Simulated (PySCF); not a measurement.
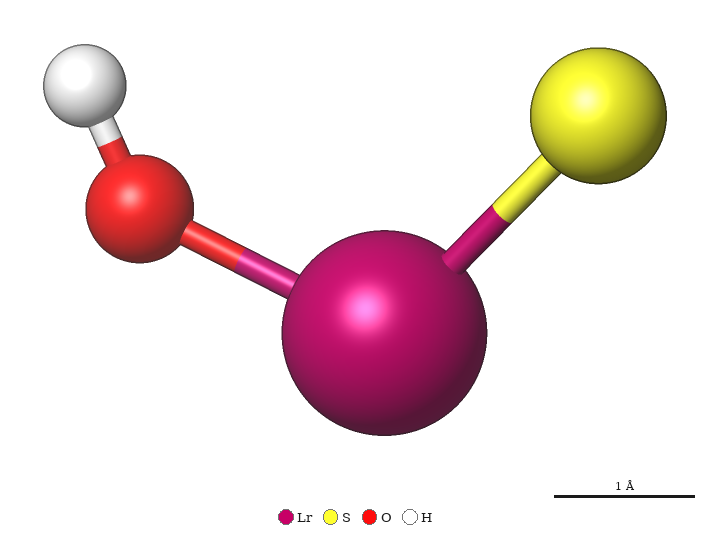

The picture shows a molecular structure as a ball-and-stick model. Every bond is drawn as one stick, whatever its order.

The species is neutral and a spin singlet. Computed geometry: PBE/RSC97/def2-SVP with core potentials optimisation.

Question: Give the formula.

Answer: HLrOS, 4 atoms: 1 hydrogen, 1 lawrencium, 1 oxygen and 1 sulfur.

Question: What is the point group of this geometry?

Answer: Cs.

Question: How many bonds of each kind are drawn?

Answer: 1 Lr–S, 1 Lr–O, 1 O–H. Sticks follow a distance rule.

Question: How many sets of symmetry-equivalent atoms are there?

Answer: 4: 1 Lr, 1 S, 1 O, 1 H.

More results for the same structure follow; atom numbers are the same in all pictures, views and colours differ.

Shape

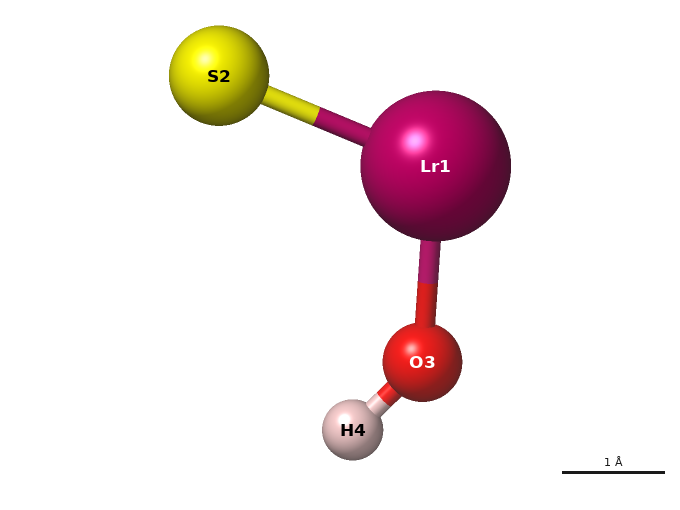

Give the bond lengths.

| bond | length (Å) |
| --- | --- |
| Lr1–S2 | 2.320 |
| Lr1–O3 | 2.001 |
| O3–H4 | 0.972 |

Vibrations

Harmonic vibrations computed with RKS-based PBE, Lr Stuttgart RSC 1997 with ECP60, S def2-SVP, O def2-SVP, H def2-SVP; scalar-relativistic core potentials; density fitting (PySCF 2.14.0) at a stationary point of the same level.

Question: How many vibrational modes are there, and where do they lie?

Answer: 6 modes: 132, 403, 415, 451, 612, 3793 cm⁻¹.

Dipole moment

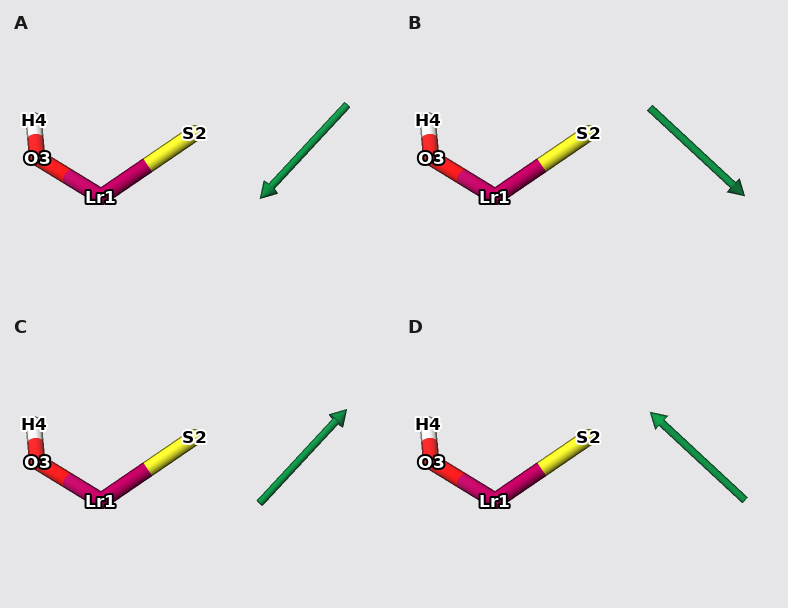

The same molecule four times, each with an arrow. Level of theory: RKS-based PBE, Lr Stuttgart RSC 1997 with ECP60, S def2-SVP, O def2-SVP, H def2-SVP; scalar-relativistic core potentials; density fitting (PySCF 2.14.0).

Question: Which arrow points along the dipole moment, from the negative to the positive end?

Answer: A. The dipole moment is 5.89 D; it points from the side of S2 to the side of Lr1, O3 (the outermost atoms at the two ends).

Charges

The questions are on Mulliken charges. Method: RKS-based PBE, Lr Stuttgart RSC 1997 with ECP60, S def2-SVP, O def2-SVP, H def2-SVP; scalar-relativistic core potentials; density fitting (PySCF 2.14.0).

Question: Which atom carries the highest charge (most positive or least negative)?

Answer: Lr1 (0.44 e).

Question: And the lowest?

Answer: O3 (−0.38 e).

Give the Mulliken charges atom by atom.

```csv
atom,value (e)
Lr1,0.44
S2,−0.27
O3,−0.38
H4,0.21
```

Mulliken values depend strongly on the basis set and can even reverse the polarity of a bond. The search tried a few shapes and spins; others may lie lower.

The PySCF run behind this (4 atoms in its input) needed 85 s (wall time) on 4 threads (processor not recorded).
